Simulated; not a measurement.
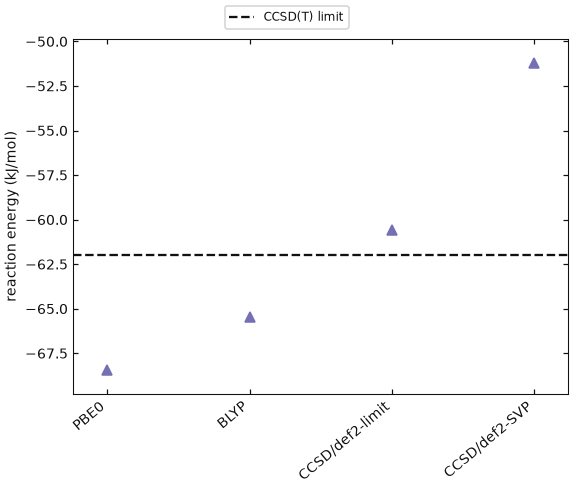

Electronic reaction energy of GaNH₂F₂ ([NH2][Ga]([F])[F]) + H₂Se ([SeH2]) → GaHSeF₂ ([F][Ga]([F])[SeH]) + NH₃ (N) (SMILES in brackets) at several levels (functionals in def2-TZVPP unless a basis is named), isolated molecules at PBE0-D4 triple-zeta geometries, minima by their frequencies, no zero-point or thermal terms. The line is frozen-core CCSD(T) at the basis limit (MP2 extrapolated from triple and quadruple zeta, plus CCSD(T) less MP2 in a smaller set). The distance of CCSD/def2-SVP to the limit includes basis error.

What range do the values span, the line included?

Answer. From −68.4 kJ/mol (PBE0) to −51.2 kJ/mol (CCSD/def2-SVP).

Give the values.

Answer.
```csv
level,kJ/mol,less CCSD(T) limit
PBE0,−68.4,−6.4
BLYP,−65.5,−3.5
CCSD/def2-limit,−60.6,1.4
CCSD/def2-SVP,−51.2,10.8
CCSD(T) limit,−62.0,0.0
```

Note: no scalar relativity up to krypton; outer-core shells are correlated without core-valence functions, which makes the correlated values less sure.
